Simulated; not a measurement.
Molecular dynamics, with input and output: GeH$_{5}$ClO (part 1 of 5)

System: GeH$_{5}$ClO.
Method: RHF/def2-SVP.

It belongs to a series of runs on one base structure; here: dynamics from the highest image of the converged band.

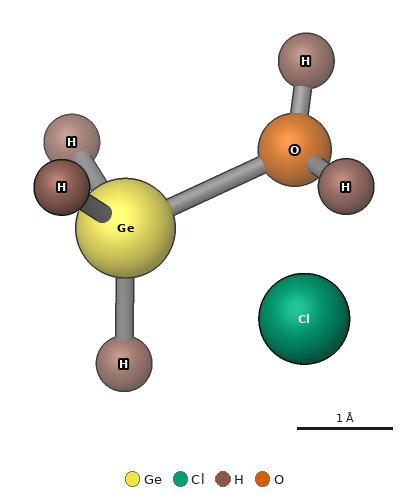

Figure 1. The structure as given in the input (ball-and-stick view, seen at a tilt). Sticks mark near contacts.

**Input**
```yaml
crystal:
  periodic: [false, false, false]
  atoms:
    - { symbol: Ge, position_ang: [-0.191953, 0.042675, -0.232136] }
    - { symbol: Cl, position_ang: [-0.037836, 0.916079, 2.369984] }
    - { symbol: H, position_ang: [1.014324, -0.763769, 0.196753] }
    - { symbol: H, position_ang: [-0.122948, 1.516083, -0.555501] }
    - { symbol: H, position_ang: [-0.808004, -0.688267, -1.450904] }
    - { symbol: O, position_ang: [-1.844162, -0.371346, 0.789096] }
    - { symbol: H, position_ang: [-2.267485, -1.221715, 0.763263] }
    - { symbol: H, position_ang: [-1.619835, -0.05944, 1.697543] }
basis:
  gaussian: { orbitals: def2-SVP }
hamiltonian:
  xc: hf
md:
  timestep: 0.5
  n_steps: 200
  ensemble: nve
  temperature: 300.0
  initial_velocities: maxwell_boltzmann
  seed: 4379
```

Machine: 1 thread of Arm Neoverse V1, 24 GiB of memory available, shared host.

Launched with:
```bash
dft run input.yaml --threads 1 --pin off --max-ram 2048MiB --backend cpu --events-out ev --progress --plain --runs-dir out
```

**What the program printed**
```
Engine: dft, aarch64-unknown-linux-gnu
Functional definition: HF
  exchange = exact_x
  correlation = 0
927 factors; integrals over basis functions are off by at most 3.3e-4 eV
mean field evaluation 1: about -71078.5014 eV, gradient 2.7e1 eV
mean field evaluation 2: about -71078.5395 eV, gradient 2.7e1 eV
mean field evaluation 4: about -71080.3546 eV, gradient 2.6e0 eV
mean field evaluation 8: about -71080.3773 eV, gradient 8.2e-5 eV
mean field -71080.37731127 eV, -2612.1556861788 hartree, gradient 2.7e-5 eV, S^2 0.000000; 0 other end points of the search recorded, 0 dependent functions left out
the calculation of the forces begins
reference -71080.37731127 eV, -2612.1556861788 hartree; 31, 31 occupied and 58, 58 virtual orbitals, 927 factors
md step     0: t =     0.00 fs  T =   300.0 K  F+E_penalty+E_count = -71080.37731127 eV  E_kin = 0.232668 eV  conserved = -71080.14464327 eV  (34 SCF iters)
these checks for a lower state are left out or cut short: starts, cluster_reference, orbital_swaps, neighbouring_geometries, increment
927 factors; integrals over basis functions are off by at most 3.3e-4 eV
mean field evaluation 16: about -71080.3724 eV, gradient 5.3e-3 eV
mean field -71080.37235318 eV, -2612.1555039726 hartree, gradient 8.0e-5 eV, S^2 0.000000; 0 other end points of the search recorded, 0 dependent functions left out
the calculation of the forces begins
reference -71080.37235318 eV, -2612.1555039726 hartree; 31, 31 occupied and 58, 58 virtual orbitals, 927 factors
md step     1: t =     0.50 fs  T =   293.7 K  F+E_penalty+E_count = -71080.37235318 eV  E_kin = 0.227801 eV  conserved = -71080.14455177 eV  (36 SCF iters)
[... from here on the SCF iterations and repeated set-up lines of each step are left out, up to the last step ...]
md step     2: t =     1.00 fs  T =   276.7 K  F+E_penalty+E_count = -71080.35894490 eV  E_kin = 0.214625 eV  conserved = -71080.14431960 eV  (36 SCF iters)
md step     3: t =     1.50 fs  T =   253.6 K  F+E_penalty+E_count = -71080.34075882 eV  E_kin = 0.196706 eV  conserved = -71080.14405272 eV  (36 SCF iters)
md step     4: t =     2.00 fs  T =   229.8 K  F+E_penalty+E_count = -71080.32204881 eV  E_kin = 0.178200 eV  conserved = -71080.14384900 eV  (36 SCF iters)
md step     5: t =     2.50 fs  T =   209.3 K  F+E_penalty+E_count = -71080.30608224 eV  E_kin = 0.162313 eV  conserved = -71080.14376919 eV  (36 SCF iters)
md step     6: t =     3.00 fs  T =   193.8 K  F+E_penalty+E_count = -71080.29415967 eV  E_kin = 0.150336 eV  conserved = -71080.14382375 eV  (35 SCF iters)
md step     7: t =     3.50 fs  T =   182.4 K  F+E_penalty+E_count = -71080.28545440 eV  E_kin = 0.141485 eV  conserved = -71080.14396914 eV  (35 SCF iters)
md step     8: t =     4.00 fs  T =   172.3 K  F+E_penalty+E_count = -71080.27772190 eV  E_kin = 0.133604 eV  conserved = -71080.14411784 eV  (35 SCF iters)
md step     9: t =     4.50 fs  T =   160.5 K  F+E_penalty+E_count = -71080.26868552 eV  E_kin = 0.124513 eV  conserved = -71080.14417300 eV  (34 SCF iters)
md step    10: t =     5.00 fs  T =   146.3 K  F+E_penalty+E_count = -71080.25752135 eV  E_kin = 0.113434 eV  conserved = -71080.14408722 eV  (34 SCF iters)
md step    11: t =     5.50 fs  T =   131.0 K  F+E_penalty+E_count = -71080.24553935 eV  E_kin = 0.101628 eV  conserved = -71080.14391103 eV  (36 SCF iters)
md step    12: t =     6.00 fs  T =   118.1 K  F+E_penalty+E_count = -71080.23538536 eV  E_kin = 0.091614 eV  conserved = -71080.14377175 eV  (37 SCF iters)
md step    13: t =     6.50 fs  T =   110.1 K  F+E_penalty+E_count = -71080.22913376 eV  E_kin = 0.085359 eV  conserved = -71080.14377433 eV  (36 SCF iters)
md step    14: t =     7.00 fs  T =   106.8 K  F+E_penalty+E_count = -71080.22673317 eV  E_kin = 0.082821 eV  conserved = -71080.14391256 eV  (36 SCF iters)
md step    15: t =     7.50 fs  T =   105.7 K  F+E_penalty+E_count = -71080.22608501 eV  E_kin = 0.082001 eV  conserved = -71080.14408403 eV  (36 SCF iters)
md step    16: t =     8.00 fs  T =   103.6 K  F+E_penalty+E_count = -71080.22455385 eV  E_kin = 0.080371 eV  conserved = -71080.14418258 eV  (35 SCF iters)
md step    17: t =     8.50 fs  T =    98.5 K  F+E_penalty+E_count = -71080.22058587 eV  E_kin = 0.076420 eV  conserved = -71080.14416561 eV  (35 SCF iters)
md step    18: t =     9.00 fs  T =    90.7 K  F+E_penalty+E_count = -71080.21441100 eV  E_kin = 0.070357 eV  conserved = -71080.14405392 eV  (35 SCF iters)
md step    19: t =     9.50 fs  T =    82.3 K  F+E_penalty+E_count = -71080.20774983 eV  E_kin = 0.063847 eV  conserved = -71080.14390305 eV  (36 SCF iters)
md step    20: t =    10.00 fs  T =    76.3 K  F+E_penalty+E_count = -71080.20294462 eV  E_kin = 0.059167 eV  conserved = -71080.14377716 eV  (34 SCF iters)
md step    21: t =    10.50 fs  T =    75.1 K  F+E_penalty+E_count = -71080.20193732 eV  E_kin = 0.058208 eV  conserved = -71080.14372981 eV  (35 SCF iters)
md step    22: t =    11.00 fs  T =    79.5 K  F+E_penalty+E_count = -71080.20543012 eV  E_kin = 0.061646 eV  conserved = -71080.14378422 eV  (34 SCF iters)
md step    23: t =    11.50 fs  T =    88.5 K  F+E_penalty+E_count = -71080.21254385 eV  E_kin = 0.068626 eV  conserved = -71080.14391757 eV  (35 SCF iters)
md step    24: t =    12.00 fs  T =    99.5 K  F+E_penalty+E_count = -71080.22120286 eV  E_kin = 0.077141 eV  conserved = -71080.14406186 eV  (33 SCF iters)
md step    25: t =    12.50 fs  T =   109.7 K  F+E_penalty+E_count = -71080.22919666 eV  E_kin = 0.085062 eV  conserved = -71080.14413501 eV  (33 SCF iters)
md step    26: t =    13.00 fs  T =   117.7 K  F+E_penalty+E_count = -71080.23541689 eV  E_kin = 0.091320 eV  conserved = -71080.14409648 eV  (32 SCF iters)
md step    27: t =    13.50 fs  T =   124.3 K  F+E_penalty+E_count = -71080.24042535 eV  E_kin = 0.096434 eV  conserved = -71080.14399166 eV  (33 SCF iters)
md step    28: t =    14.00 fs  T =   131.3 K  F+E_penalty+E_count = -71080.24573868 eV  E_kin = 0.101810 eV  conserved = -71080.14392898 eV  (33 SCF iters)
md step    29: t =    14.50 fs  T =   139.6 K  F+E_penalty+E_count = -71080.25222226 eV  E_kin = 0.108238 eV  conserved = -71080.14398443 eV  (34 SCF iters)
md step    30: t =    15.00 fs  T =   148.1 K  F+E_penalty+E_count = -71080.25899701 eV  E_kin = 0.114876 eV  conserved = -71080.14412112 eV  (34 SCF iters)
md step    31: t =    15.50 fs  T =   154.4 K  F+E_penalty+E_count = -71080.26399677 eV  E_kin = 0.119778 eV  conserved = -71080.14421891 eV  (33 SCF iters)
md step    32: t =    16.00 fs  T =   156.7 K  F+E_penalty+E_count = -71080.26574057 eV  E_kin = 0.121555 eV  conserved = -71080.14418602 eV  (33 SCF iters)
md step    33: t =    16.50 fs  T =   155.6 K  F+E_penalty+E_count = -71080.26471313 eV  E_kin = 0.120680 eV  conserved = -71080.14403345 eV  (35 SCF iters)
md step    34: t =    17.00 fs  T =   153.9 K  F+E_penalty+E_count = -71080.26324031 eV  E_kin = 0.119388 eV  conserved = -71080.14385227 eV  (35 SCF iters)
md step    35: t =    17.50 fs  T =   155.2 K  F+E_penalty+E_count = -71080.26413845 eV  E_kin = 0.120399 eV  conserved = -71080.14373938 eV  (36 SCF iters)
md step    36: t =    18.00 fs  T =   161.8 K  F+E_penalty+E_count = -71080.26921567 eV  E_kin = 0.125472 eV  conserved = -71080.14374355 eV  (34 SCF iters)
md step    37: t =    18.50 fs  T =   173.6 K  F+E_penalty+E_count = -71080.27846521 eV  E_kin = 0.134608 eV  conserved = -71080.14385764 eV  (34 SCF iters)
md step    38: t =    19.00 fs  T =   188.4 K  F+E_penalty+E_count = -71080.29013044 eV  E_kin = 0.146094 eV  conserved = -71080.14403648 eV  (35 SCF iters)
md step    39: t =    19.50 fs  T =   202.7 K  F+E_penalty+E_count = -71080.30140609 eV  E_kin = 0.157191 eV  conserved = -71080.14421490 eV  (34 SCF iters)
md step    40: t =    20.00 fs  T =   213.0 K  F+E_penalty+E_count = -71080.30948726 eV  E_kin = 0.165165 eV  conserved = -71080.14432198 eV  (35 SCF iters)
md step    41: t =    20.50 fs  T =   217.1 K  F+E_penalty+E_count = -71080.31269819 eV  E_kin = 0.168393 eV  conserved = -71080.14430510 eV  (34 SCF iters)
md step    42: t =    21.00 fs  T =   215.5 K  F+E_penalty+E_count = -71080.31130000 eV  E_kin = 0.167136 eV  conserved = -71080.14416446 eV  (35 SCF iters)
md step    43: t =    21.50 fs  T =   210.8 K  F+E_penalty+E_count = -71080.30744200 eV  E_kin = 0.163466 eV  conserved = -71080.14397644 eV  (35 SCF iters)
md step    44: t =    22.00 fs  T =   206.4 K  F+E_penalty+E_count = -71080.30396623 eV  E_kin = 0.160105 eV  conserved = -71080.14386172 eV  (35 SCF iters)
md step    45: t =    22.50 fs  T =   204.6 K  F+E_penalty+E_count = -71080.30258270 eV  E_kin = 0.158681 eV  conserved = -71080.14390176 eV  (35 SCF iters)
md step    46: t =    23.00 fs  T =   204.5 K  F+E_penalty+E_count = -71080.30266161 eV  E_kin = 0.158591 eV  conserved = -71080.14407045 eV  (35 SCF iters)
md step    47: t =    23.50 fs  T =   202.9 K  F+E_penalty+E_count = -71080.30162630 eV  E_kin = 0.157374 eV  conserved = -71080.14425231 eV  (35 SCF iters)
md step    48: t =    24.00 fs  T =   196.5 K  F+E_penalty+E_count = -71080.29669026 eV  E_kin = 0.152364 eV  conserved = -71080.14432647 eV  (35 SCF iters)
md step    49: t =    24.50 fs  T =   183.7 K  F+E_penalty+E_count = -71080.28670007 eV  E_kin = 0.142460 eV  conserved = -71080.14424048 eV  (34 SCF iters)
md step    50: t =    25.00 fs  T =   166.3 K  F+E_penalty+E_count = -71080.27296488 eV  E_kin = 0.128937 eV  conserved = -71080.14402742 eV  (36 SCF iters)
md step    51: t =    25.50 fs  T =   148.3 K  F+E_penalty+E_count = -71080.25876020 eV  E_kin = 0.114978 eV  conserved = -71080.14378182 eV  (35 SCF iters)
md step    52: t =    26.00 fs  T =   134.4 K  F+E_penalty+E_count = -71080.24785496 eV  E_kin = 0.104236 eV  conserved = -71080.14361881 eV  (35 SCF iters)
md step    53: t =    26.50 fs  T =   127.8 K  F+E_penalty+E_count = -71080.24272113 eV  E_kin = 0.099097 eV  conserved = -71080.14362428 eV  (35 SCF iters)
md step    54: t =    27.00 fs  T =   128.2 K  F+E_penalty+E_count = -71080.24322601 eV  E_kin = 0.099420 eV  conserved = -71080.14380614 eV  (35 SCF iters)
md step    55: t =    27.50 fs  T =   132.1 K  F+E_penalty+E_count = -71080.24653896 eV  E_kin = 0.102461 eV  conserved = -71080.14407800 eV  (36 SCF iters)
md step    56: t =    28.00 fs  T =   134.3 K  F+E_penalty+E_count = -71080.24848139 eV  E_kin = 0.104186 eV  conserved = -71080.14429529 eV  (35 SCF iters)
md step    57: t =    28.50 fs  T =   130.8 K  F+E_penalty+E_count = -71080.24573929 eV  E_kin = 0.101404 eV  conserved = -71080.14433479 eV  (35 SCF iters)
md step    58: t =    29.00 fs  T =   120.6 K  F+E_penalty+E_count = -71080.23773071 eV  E_kin = 0.093560 eV  conserved = -71080.14417092 eV  (35 SCF iters)
md step    59: t =    29.50 fs  T =   107.1 K  F+E_penalty+E_count = -71080.22697204 eV  E_kin = 0.083072 eV  conserved = -71080.14390030 eV  (35 SCF iters)
md step    60: t =    30.00 fs  T =    95.3 K  F+E_penalty+E_count = -71080.21760229 eV  E_kin = 0.073919 eV  conserved = -71080.14368361 eV  (34 SCF iters)
md step    61: t =    30.50 fs  T =    89.4 K  F+E_penalty+E_count = -71080.21295394 eV  E_kin = 0.069317 eV  conserved = -71080.14363654 eV  (35 SCF iters)
md step    62: t =    31.00 fs  T =    90.3 K  F+E_penalty+E_count = -71080.21380214 eV  E_kin = 0.070047 eV  conserved = -71080.14375480 eV  (35 SCF iters)
md step    63: t =    31.50 fs  T =    96.0 K  F+E_penalty+E_count = -71080.21839818 eV  E_kin = 0.074460 eV  conserved = -71080.14393831 eV  (35 SCF iters)
md step    64: t =    32.00 fs  T =   103.0 K  F+E_penalty+E_count = -71080.22395601 eV  E_kin = 0.079877 eV  conserved = -71080.14407871 eV  (35 SCF iters)
md step    65: t =    32.50 fs  T =   108.6 K  F+E_penalty+E_count = -71080.22831839 eV  E_kin = 0.084195 eV  conserved = -71080.14412318 eV  (35 SCF iters)
md step    66: t =    33.00 fs  T =   111.8 K  F+E_penalty+E_count = -71080.23082139 eV  E_kin = 0.086744 eV  conserved = -71080.14407753 eV  (36 SCF iters)
md step    67: t =    33.50 fs  T =   113.8 K  F+E_penalty+E_count = -71080.23224188 eV  E_kin = 0.088263 eV  conserved = -71080.14397912 eV  (35 SCF iters)
md step    68: t =    34.00 fs  T =   116.5 K  F+E_penalty+E_count = -71080.23419970 eV  E_kin = 0.090322 eV  conserved = -71080.14387790 eV  (34 SCF iters)
md step    69: t =    34.50 fs  T =   121.8 K  F+E_penalty+E_count = -71080.23832435 eV  E_kin = 0.094494 eV  conserved = -71080.14383031 eV  (35 SCF iters)
md step    70: t =    35.00 fs  T =   130.8 K  F+E_penalty+E_count = -71080.24533872 eV  E_kin = 0.101454 eV  conserved = -71080.14388470 eV  (35 SCF iters)
md step    71: t =    35.50 fs  T =   142.2 K  F+E_penalty+E_count = -71080.25433318 eV  E_kin = 0.110288 eV  conserved = -71080.14404548 eV  (35 SCF iters)
md step    72: t =    36.00 fs  T =   152.8 K  F+E_penalty+E_count = -71080.26276605 eV  E_kin = 0.118523 eV  conserved = -71080.14424261 eV  (35 SCF iters)
md step    73: t =    36.50 fs  T =   158.9 K  F+E_penalty+E_count = -71080.26759029 eV  E_kin = 0.123236 eV  conserved = -71080.14435400 eV  (35 SCF iters)
md step    74: t =    37.00 fs  T =   158.4 K  F+E_penalty+E_count = -71080.26710775 eV  E_kin = 0.122816 eV  conserved = -71080.14429160 eV  (35 SCF iters)
md step    75: t =    37.50 fs  T =   152.4 K  F+E_penalty+E_count = -71080.26226521 eV  E_kin = 0.118181 eV  conserved = -71080.14408408 eV  (35 SCF iters)
md step    76: t =    38.00 fs  T =   144.8 K  F+E_penalty+E_count = -71080.25619942 eV  E_kin = 0.112330 eV  conserved = -71080.14386908 eV  (35 SCF iters)
md step    77: t =    38.50 fs  T =   139.8 K  F+E_penalty+E_count = -71080.25219630 eV  E_kin = 0.108417 eV  conserved = -71080.14377949 eV  (36 SCF iters)
md step    78: t =    39.00 fs  T =   139.1 K  F+E_penalty+E_count = -71080.25170727 eV  E_kin = 0.107872 eV  conserved = -71080.14383564 eV  (36 SCF iters)
md step    79: t =    39.50 fs  T =   141.9 K  F+E_penalty+E_count = -71080.25399423 eV  E_kin = 0.110044 eV  conserved = -71080.14394974 eV  (35 SCF iters)
md step    80: t =    40.00 fs  T =   146.2 K  F+E_penalty+E_count = -71080.25737621 eV  E_kin = 0.113354 eV  conserved = -71080.14402222 eV  (35 SCF iters)
md step    81: t =    40.50 fs  T =   150.5 K  F+E_penalty+E_count = -71080.26071519 eV  E_kin = 0.116697 eV  conserved = -71080.14401853 eV  (34 SCF iters)
md step    82: t =    41.00 fs  T =   154.7 K  F+E_penalty+E_count = -71080.26398319 eV  E_kin = 0.120013 eV  conserved = -71080.14397061 eV  (35 SCF iters)
md step    83: t =    41.50 fs  T =   159.8 K  F+E_penalty+E_count = -71080.26782915 eV  E_kin = 0.123898 eV  conserved = -71080.14393153 eV  (35 SCF iters)
md step    84: t =    42.00 fs  T =   166.1 K  F+E_penalty+E_count = -71080.27277995 eV  E_kin = 0.128843 eV  conserved = -71080.14393662 eV  (36 SCF iters)
md step    85: t =    42.50 fs  T =   173.7 K  F+E_penalty+E_count = -71080.27867818 eV  E_kin = 0.134687 eV  conserved = -71080.14399130 eV  (35 SCF iters)
md step    86: t =    43.00 fs  T =   181.2 K  F+E_penalty+E_count = -71080.28457818 eV  E_kin = 0.140500 eV  conserved = -71080.14407856 eV  (35 SCF iters)
md step    87: t =    43.50 fs  T =   186.8 K  F+E_penalty+E_count = -71080.28902295 eV  E_kin = 0.144856 eV  conserved = -71080.14416712 eV  (35 SCF iters)
md step    88: t =    44.00 fs  T =   188.7 K  F+E_penalty+E_count = -71080.29057634 eV  E_kin = 0.146362 eV  conserved = -71080.14421431 eV  (35 SCF iters)
md step    89: t =    44.50 fs  T =   186.1 K  F+E_penalty+E_count = -71080.28853902 eV  E_kin = 0.144366 eV  conserved = -71080.14417326 eV  (34 SCF iters)
md step    90: t =    45.00 fs  T =   180.0 K  F+E_penalty+E_count = -71080.28366415 eV  E_kin = 0.139636 eV  conserved = -71080.14402863 eV  (34 SCF iters)
md step    91: t =    45.50 fs  T =   173.4 K  F+E_penalty+E_count = -71080.27832126 eV  E_kin = 0.134481 eV  conserved = -71080.14384012 eV  (34 SCF iters)
md step    92: t =    46.00 fs  T =   169.9 K  F+E_penalty+E_count = -71080.27551066 eV  E_kin = 0.131780 eV  conserved = -71080.14373069 eV  (34 SCF iters)
md step    93: t =    46.50 fs  T =   171.8 K  F+E_penalty+E_count = -71080.27699575 eV  E_kin = 0.133207 eV  conserved = -71080.14378834 eV  (35 SCF iters)
md step    94: t =    47.00 fs  T =   178.0 K  F+E_penalty+E_count = -71080.28200476 eV  E_kin = 0.138031 eV  conserved = -71080.14397418 eV  (36 SCF iters)
md step    95: t =    47.50 fs  T =   185.2 K  F+E_penalty+E_count = -71080.28779990 eV  E_kin = 0.143649 eV  conserved = -71080.14415134 eV  (35 SCF iters)
md step    96: t =    48.00 fs  T =   190.2 K  F+E_penalty+E_count = -71080.29169834 eV  E_kin = 0.147493 eV  conserved = -71080.14420488 eV  (35 SCF iters)
md step    97: t =    48.50 fs  T =   191.7 K  F+E_penalty+E_count = -71080.29282105 eV  E_kin = 0.148699 eV  conserved = -71080.14412241 eV  (35 SCF iters)
md step    98: t =    49.00 fs  T =   191.3 K  F+E_penalty+E_count = -71080.29234591 eV  E_kin = 0.148368 eV  conserved = -71080.14397750 eV  (36 SCF iters)
md step    99: t =    49.50 fs  T =   191.6 K  F+E_penalty+E_count = -71080.29243469 eV  E_kin = 0.148571 eV  conserved = -71080.14386413 eV  (34 SCF iters)
md step   100: t =    50.00 fs  T =   194.6 K  F+E_penalty+E_count = -71080.29479328 eV  E_kin = 0.150950 eV  conserved = -71080.14384305 eV  (35 SCF iters)
md step   101: t =    50.50 fs  T =   200.9 K  F+E_penalty+E_count = -71080.29970378 eV  E_kin = 0.155781 eV  conserved = -71080.14392298 eV  (34 SCF iters)
md step   102: t =    51.00 fs  T =   208.6 K  F+E_penalty+E_count = -71080.30586511 eV  E_kin = 0.161798 eV  conserved = -71080.14406705 eV  (35 SCF iters)
md step   103: t =    51.50 fs  T =   215.0 K  F+E_penalty+E_count = -71080.31097440 eV  E_kin = 0.166765 eV  conserved = -71080.14420947 eV  (35 SCF iters)
md step   104: t =    52.00 fs  T =   217.3 K  F+E_penalty+E_count = -71080.31278732 eV  E_kin = 0.168512 eV  conserved = -71080.14427561 eV  (35 SCF iters)
md step   105: t =    52.50 fs  T =   214.2 K  F+E_penalty+E_count = -71080.31031242 eV  E_kin = 0.166103 eV  conserved = -71080.14420936 eV  (35 SCF iters)
md step   106: t =    53.00 fs  T =   207.1 K  F+E_penalty+E_count = -71080.30467000 eV  E_kin = 0.160657 eV  conserved = -71080.14401310 eV  (35 SCF iters)
md step   107: t =    53.50 fs  T =   200.1 K  F+E_penalty+E_count = -71080.29898597 eV  E_kin = 0.155205 eV  conserved = -71080.14378106 eV  (35 SCF iters)
md step   108: t =    54.00 fs  T =   197.5 K  F+E_penalty+E_count = -71080.29687989 eV  E_kin = 0.153210 eV  conserved = -71080.14366981 eV  (35 SCF iters)
md step   109: t =    54.50 fs  T =   201.5 K  F+E_penalty+E_count = -71080.30008322 eV  E_kin = 0.156300 eV  conserved = -71080.14378316 eV  (35 SCF iters)
md step   110: t =    55.00 fs  T =   210.0 K  F+E_penalty+E_count = -71080.30690787 eV  E_kin = 0.162841 eV  conserved = -71080.14406685 eV  (35 SCF iters)
md step   111: t =    55.50 fs  T =   217.5 K  F+E_penalty+E_count = -71080.31305964 eV  E_kin = 0.168719 eV  conserved = -71080.14434094 eV  (34 SCF iters)
md step   112: t =    56.00 fs  T =   219.0 K  F+E_penalty+E_count = -71080.31432072 eV  E_kin = 0.169877 eV  conserved = -71080.14444366 eV  (35 SCF iters)
md step   113: t =    56.50 fs  T =   212.3 K  F+E_penalty+E_count = -71080.30901542 eV  E_kin = 0.164676 eV  conserved = -71080.14433896 eV  (36 SCF iters)
md step   114: t =    57.00 fs  T =   199.3 K  F+E_penalty+E_count = -71080.29864137 eV  E_kin = 0.154534 eV  conserved = -71080.14410768 eV  (35 SCF iters)
md step   115: t =    57.50 fs  T =   184.2 K  F+E_penalty+E_count = -71080.28670034 eV  E_kin = 0.142827 eV  conserved = -71080.14387345 eV  (35 SCF iters)
```

Time and hardware: the run behind this (8 atoms in its input) took 6 min (wall time) on one thread of Arm Neoverse V1. The machine was shared with other jobs. The program was a development build.
